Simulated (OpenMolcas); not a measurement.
Energy and gradient calculation, with input and output: SiH₄

- system: SiH₄, SMILES [H][Si]([H])([H])[H]
- method: MP2/6-311+G**, RHF, PCM solvent seawater (OpenMolcas 26.06)

The run did not end well. The geometry comes from this level: GFN2-xTB.

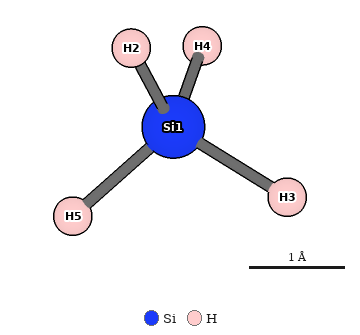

*The structure (ball-and-stick view, seen at a tilt; atoms are numbered from 1 in the order of the input).*

Bond lengths as drawn: H–Si 1.46 Å.

### Input file
```
>>> EXPORT MOLCAS_PRINT=2

&GATEWAY
 BasLib=$CurrDir
 Coord=mol.xyz
 Basis=6-311pGss
 Group=NoSym
 RF-Input
 PCM-Model
 Solvent=seawater
 End of RF-Input

&SEWARD

&SCF
 PrOrbitals=1 1

&MBPT2
 Frozen=5
 Grdt

&ALASKA
```

### File mol.xyz
```
5

Si     0.000060    -0.000040     0.000090
H      0.011300    -0.019430     1.460880
H      1.373450     0.011260    -0.497760
H     -0.696580     1.196700    -0.465720
H     -0.688230    -1.188490    -0.497490
```

Run on 1 thread of Arm Neoverse V1, 24 GiB of memory available, shared host.

Launch command:
```bash
export MOLCAS_MEM=1860
pymolcas mol.input > mol.log
```

### The program's output
```
--- Start Module: gateway ---

                                              &GATEWAY

                       available to each process: 1.9 GB of memory, 1 thread

  Unrecognized solvent: seawater
 Allowed solvents are:
 WATER
 ACETONITRILE
 METHANOL
 ETHANOL
 ISOQUINOLINE
 QUINOLINE
 CHLOROFORM
 ETHYLETHER
 METHYLENECHLORIDE
 DICHLOROETHANE
 CARBONTETRACHLORIDE
 BENZENE
 TOLUENE
 CHLOROBENZENE
 NITROMETHANE
 HEPTANE
 CYCLOHEXANE
 ANILINE
 ACETONE
 TETRAHYDROFURAN
 DIMETHYLSULFOXIDE
 ARGON
 KRYPTON
 XENON

--- Stop Module: gateway /rc=-6 ---

.########################.
.# Non-zero return code #.
.########################.

    Timing: Wall=0.05 User=0.02 System=0.02
```

### Outcome

- outcome: ended with an error
- peak memory: 0.2 GiB

### Diagnosis

Some settings of this run were drawn to be unusual or wrong (solv set to seawater (from default)). The run ended with an error.

Cost: the OpenMolcas run behind this (5 atoms in its input) lasted 0.28 s of wall time on one thread of Arm Neoverse V1. The machine was shared, so the time is rough.
